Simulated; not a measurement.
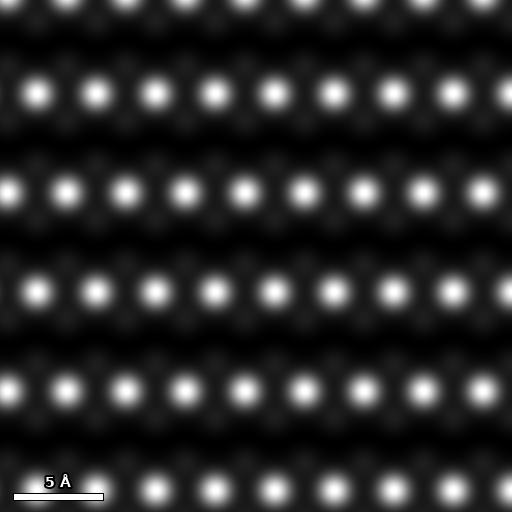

Dark-field STEM-like image of PaCl₂ (I4/mmm, No. 139). The image is simulated as a sum over atoms of Z^1.7, blurred by a 1.30 Å probe (no channelling). The probe carries 25 % of its weight in a tail 2.5 times as wide. The display is stretched by a gamma of 0.8; percentages refer to the linear signal. Atomic positions: coordinates from a relaxation at fixed volume with the program, DFT LDA, scalar-relativistic, plane waves, PAW; the starting structure was generated, so it need not be a known form of this composition.

```
Pa Cl
1.0
     3.35830    0.00000    0.00000
     0.00000    3.35830    0.00000
     0.00000    0.00000   11.20827
Pa Cl
2 4
Direct
  0.00000 0.00000 0.00000
  0.50000 0.50000 0.50000
  0.00000 0.00000 0.36008
  0.50000 0.50000 0.13992
  0.50000 0.50000 0.86008
  0.00000 0.00000 0.63992
```

> Which beam direction gives this image, [110], [201], [111] or [100]? (Directions equivalent by symmetry count as one.)

[100]. The projected cells are 2.37 × 5.60 Å, 90° for [110]; 2.21 × 2.21 Å, 99° for [201]; 3.23 × 3.23 Å, 95° for [111]; 3.36 × 5.85 Å, 107° for [100], and the image repeats as the [100] one does.

The LDA fixed-volume relaxation behind this (3 atoms in its input) took 72 s (wall time) on 4 threads (processor not recorded). The program was a development build.
